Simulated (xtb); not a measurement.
Geometry relaxation of C₂H₄NO (part 1 of 2)

C₂H₄NO, multiplicity 2, computed with GFN2-xTB (xtb 6.7.1).

The geometry comes from this level: GFN2-xTB.

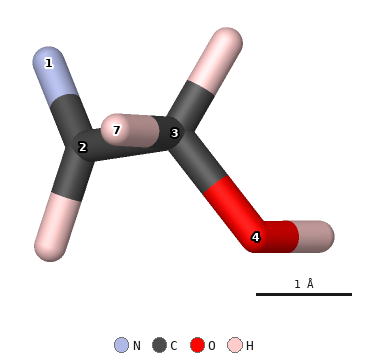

*The starting structure (stick view, seen at a tilt; atoms are numbered from 1 in the order of the input).*

## Key numbers

- outcome: converged
- electrons treated: 23
- total energy: −13.186828 hartree
- dispersion energy: −0.002932 hartree
- basis functions: 20
- dipole moment: 2.30 D
- hardware: 1 thread of Intel Xeon @ 2.70GHz, 189 GiB of memory available, shared host
- peak memory: 0.071 GiB

## Remarks

The record of the run, not the program, notes: no spin polarisation: high-spin states lie too high.

## The input (struc.xyz)
```
8

N      0.41296     1.58926    -1.27843
C     -0.24919     0.86031    -0.56866
C      0.30194    -0.13749     0.47009
O     -0.42664    -1.32343     0.51777
H     -1.34631     0.82798    -0.58146
H      1.36436    -0.30431     0.26093
H      0.19256     0.33836     1.44968
H     -0.24968    -1.85066    -0.26992
```

## File .CHRG
```
0
```

## File .UHF
```
1
```

Launch command:
```bash
xtb struc.xyz --gfn 2 -o vtight --parallel 1 > xtb.out 2> xtb.err
```

## Output
```
* xtb version 6.7.1
   ID    Z sym.   atoms
    1    7 N      1
    2    6 C      2, 3
    3    8 O      4
    4    1 H      5-8

           -------------------------------------------------
          |                Calculation Setup                |
           -------------------------------------------------

          program call               : xtb struc.xyz --gfn 2 -o vtight --parallel 1
          coordinate file            : struc.xyz
          omp threads                :                     1

           -------------------------------------------------
          |                 G F N 2 - x T B                 |
           -------------------------------------------------

      * Hamiltonian:
        H0-scaling (s, p, d)           1.850000    2.230000    2.230000
        zeta-weighting                 0.500000
      * Dispersion:
        s8                             2.700000
        a1                             0.520000
        a2                             5.000000
        s9                             5.000000
      * Repulsion:
        kExp                           1.500000    1.000000
        rExp                           1.000000
      * Coulomb:
        alpha                          2.000000
        third order                    shell-resolved
        anisotropic                    true
        a3                             3.000000
        a5                             4.000000
        cn-shift                       1.200000
        cn-exp                         4.000000
        max-rad                        5.000000

          ...................................................
          :                      SETUP                      :
          :.................................................:
          :  # basis functions                  20          :
          :  # atomic orbitals                  20          :
          :  # shells                           12          :
          :  # electrons                        23          :
          :  max. iterations                   250          :
          :  Hamiltonian                  GFN2-xTB          :
          :  restarted?                      false          :
          :  GBSA solvation                  false          :
          :  PC potential                    false          :
          :  electronic temp.          300.0000000     K    :
          :  accuracy                    1.0000000          :
          :  -> integral cutoff          0.2500000E+02      :
          :  -> integral neglect         0.1000000E-07      :
          :  -> SCF convergence          0.1000000E-05 Eh   :
          :  -> wf. convergence          0.1000000E-03 e    :
          :  Broyden damping             0.4000000          :
          :  net charge                          0          :
          :  unpaired electrons                  1          :
          ...................................................

 iter      E             dE          RMSdq      gap      omega  full diag
   1    -13.3110631 -0.133111E+02  0.484E+00    3.20       0.0  T
   2    -13.3238530 -0.127899E-01  0.299E+00    3.68       1.0  T
   3    -13.3243786 -0.525551E-03  0.179E+00    3.21       1.0  T
   4    -13.3343452 -0.996665E-02  0.300E-01    3.44       1.0  T
   5    -13.3346574 -0.312208E-03  0.962E-02    3.43       1.0  T
   6    -13.3346646 -0.715035E-05  0.457E-02    3.43       1.0  T
   7    -13.3346655 -0.918996E-06  0.874E-03    3.43       4.0  T
   8    -13.3346654  0.652279E-07  0.625E-03    3.43       5.7  T
   9    -13.3346656 -0.216207E-06  0.740E-04    3.43      47.7  T
  10    -13.3346656 -0.108766E-08  0.154E-04    3.43     229.8  T

   *** convergence criteria satisfied after 10 iterations ***

         #    Occupation            Energy/Eh            Energy/eV
      -------------------------------------------------------------
         1        2.0000           -0.7235662             -19.6892
       ...           ...                  ...                  ...
         6        2.0000           -0.5581939             -15.1892
         7        2.0000           -0.5331666             -14.5082
         8        2.0000           -0.4973011             -13.5323
         9        2.0000           -0.4708173             -12.8116
        10        2.0000           -0.4556931             -12.4000
        11        2.0000           -0.4242107             -11.5434
        12        1.0000           -0.3661879              -9.9645 (HOMO)
        13                         -0.2401584              -6.5350 (LUMO)
        14                          0.0502576               1.3676
        15                          0.0788908               2.1467
        16                          0.1338494               3.6422
        17                          0.1417357               3.8568
       ...                                ...                  ...
        20                          0.6659934              18.1226
      -------------------------------------------------------------
                  HL-Gap            0.1260296 Eh            3.4294 eV
             Fermi-level           -0.3491862 Eh           -9.5018 eV

 SCC (total)                   0 d,  0 h,  0 min,  0.005 sec
 SCC setup                      ...        0 min,  0.000 sec (  2.502%)
 Dispersion                     ...        0 min,  0.000 sec (  1.056%)
 classical contributions        ...        0 min,  0.000 sec (  0.428%)
 integral evaluation            ...        0 min,  0.001 sec ( 16.346%)
 iterations                     ...        0 min,  0.002 sec ( 49.500%)
 molecular gradient             ...        0 min,  0.001 sec ( 25.270%)
 printout                       ...        0 min,  0.000 sec (  4.618%)

         :::::::::::::::::::::::::::::::::::::::::::::::::::::
         ::                     SUMMARY                     ::
         :::::::::::::::::::::::::::::::::::::::::::::::::::::
         :: total energy             -13.186827123025 Eh    ::
         :: gradient norm              0.000722968552 Eh/a0 ::
         :: HOMO-LUMO gap              3.429439571635 eV    ::
         ::.................................................::
         :: SCC energy               -13.334665040949 Eh    ::
         :: -> isotropic ES            0.030900128621 Eh    ::
         :: -> anisotropic ES          0.002539118598 Eh    ::
         :: -> anisotropic XC          0.012295379191 Eh    ::
         :: -> dispersion             -0.002932585558 Eh    ::
         :: repulsion energy           0.147837917925 Eh    ::
         :: add. restraining           0.000000000000 Eh    ::
         :: total charge               0.000000000000 e     ::
         :::::::::::::::::::::::::::::::::::::::::::::::::::::

      -----------------------------------------------------------
     |                   =====================                   |
     |                        A N C O P T                        |
     |                   =====================                   |
     |               Approximate Normal Coordinate               |
     |                Rational Function Optimizer                |
      -----------------------------------------------------------
      -----------------------------------------------------------
     |                   =====================                   |
     |                        A N C O P T                        |
     |                   =====================                   |
     |               Approximate Normal Coordinate               |
     |                Rational Function Optimizer                |
      -----------------------------------------------------------

          ...................................................
          :                      SETUP                      :
          :.................................................:
          :   optimization level         verytight          :
          :   max. optcycles                   200          :
          :   ANC micro-cycles                  20          :
          :   degrees of freedom                18          :
          :.................................................:
          :   RF solver                   davidson          :
          :   write xtbopt.log                true          :
          :   linear?                        false          :
          :   energy convergence         0.1000000E-06 Eh   :
          :   grad. convergence          0.2000000E-03 Eh/α :
          :   maxmium RF displ.          1.0000000          :
          :   Hlow (freq-cutoff)         0.1000000E-01      :
          :   Hmax (freq-cutoff)         5.0000000          :
          :   S6 in model hess.         20.0000000          :
          ...................................................

generating ANC from exact Hessian ...
Using Lindh-Hessian (1995)
 Shifting diagonal of input Hessian by    0.0000000000000000
 Lowest  eigenvalues of input Hessian
    0.000000    0.000000    0.000000    0.000000    0.000000    0.000000
    0.011262    0.018836    0.039872    0.052220    0.078705    0.086186
    0.108731    0.118402    0.149219    0.218989    0.300066    0.441541
 Highest eigenvalues
    0.771936    1.071477    1.237536    1.274084    1.532356    2.128821

........................................................................
.............................. CYCLE    1 ..............................
........................................................................

 iter      E             dE          RMSdq      gap      omega  full diag
   1    -13.3346656 -0.133347E+02  0.652E-05    3.43       0.0  T
   2    -13.3346656 -0.739675E-11  0.386E-05    3.43     916.8  T
   3    -13.3346656 -0.470557E-11  0.223E-05    3.43    1585.4  T
     SCC iter.                  ...        0 min,  0.001 sec
     gradient                   ...        0 min,  0.001 sec
 * total energy  :   -13.1868271 Eh     change       -0.4501288E-10 Eh
   gradient norm :     0.0007229 Eh/α   predicted     0.0000000E+00 (-100.00%)
   displ. norm   :     0.0167113 α      lambda       -0.2691052E-05
   maximum displ.:     0.0155037 α      in ANC's #1, #3, #7, ...

........................................................................
.............................. CYCLE    2 ..............................
........................................................................

 iter      E             dE          RMSdq      gap      omega  full diag
   1    -13.3344492 -0.133344E+02  0.267E-02    3.42       0.0  T
   2    -13.3344493 -0.254016E-07  0.157E-02    3.43       2.3  T
   3    -13.3344491  0.184644E-06  0.552E-03    3.42       6.4  T
   4    -13.3344493 -0.214023E-06  0.627E-04    3.42      56.4  T
   5    -13.3344493 -0.186931E-09  0.867E-05    3.42     407.6  T
     SCC iter.                  ...        0 min,  0.001 sec
     gradient                   ...        0 min,  0.001 sec
 * total energy  :   -13.1868243 Eh     change        0.2843549E-05 Eh
   gradient norm :     0.0010867 Eh/α   predicted    -0.1345453E-05 (-147.32%)
   displ. norm   :     0.0108400 α      lambda       -0.4759921E-05
   maximum displ.:     0.0095060 α      in ANC's #1, #3, #7, ...

........................................................................
.............................. CYCLE    3 ..............................
........................................................................

 iter      E             dE          RMSdq      gap      omega  full diag
   1    -13.3344822 -0.133345E+02  0.196E-02    3.43       0.0  T
   2    -13.3344822 -0.144497E-07  0.114E-02    3.43       3.1  T
   3    -13.3344822  0.158043E-07  0.188E-03    3.43      18.8  T
   4    -13.3344822 -0.226172E-07  0.545E-04    3.43      64.9  T
   5    -13.3344822 -0.350461E-09  0.143E-04    3.43     246.5  T
     SCC iter.                  ...        0 min,  0.001 sec
     gradient                   ...        0 min,  0.001 sec
 * total energy  :   -13.1868278 Eh     change       -0.3547869E-05 Eh
   gradient norm :     0.0002227 Eh/α   predicted    -0.2380711E-05 ( -32.90%)
   displ. norm   :     0.0014954 α      lambda       -0.6764336E-07
   maximum displ.:     0.0009624 α      in ANC's #1, #2, #4, ...

........................................................................
.............................. CYCLE    4 ..............................
........................................................................

 iter      E             dE          RMSdq      gap      omega  full diag
   1    -13.3345540 -0.133346E+02  0.312E-03    3.43       0.0  T
   2    -13.3345540 -0.184709E-08  0.175E-03    3.43      20.2  T
   3    -13.3345540  0.431348E-08  0.106E-03    3.43      33.4  T
   4    -13.3345540 -0.631783E-08  0.127E-04    3.43     277.7  T
   5    -13.3345540 -0.883027E-11  0.402E-05    3.43     878.7  T
     SCC iter.                  ...        0 min,  0.001 sec
     gradient                   ...        0 min,  0.001 sec
 * total energy  :   -13.1868279 Eh     change       -0.4700945E-07 Eh
   gradient norm :     0.0001385 Eh/α   predicted    -0.3400359E-07 ( -27.67%)
   displ. norm   :     0.0016900 α      lambda       -0.2101409E-07
   maximum displ.:     0.0014004 α      in ANC's #1, #2, #3, ...

   *** GEOMETRY OPTIMIZATION CONVERGED AFTER 4 ITERATIONS ***

------------------------------------------------------------------------
 total energy gain   :        -0.0000008 Eh       -0.0005 kcal/mol
 total RMSD          :         0.0025467 a0        0.0013 Å
 total power (kW/mol):        -0.0004932 (step)   -0.1321 (real)
------------------------------------------------------------------------
```

The xtb run behind this (8 atoms in its input) took 0.07 s on one thread of Intel Xeon at 2.7 GHz. The machine was shared with other jobs, which can slow a run.
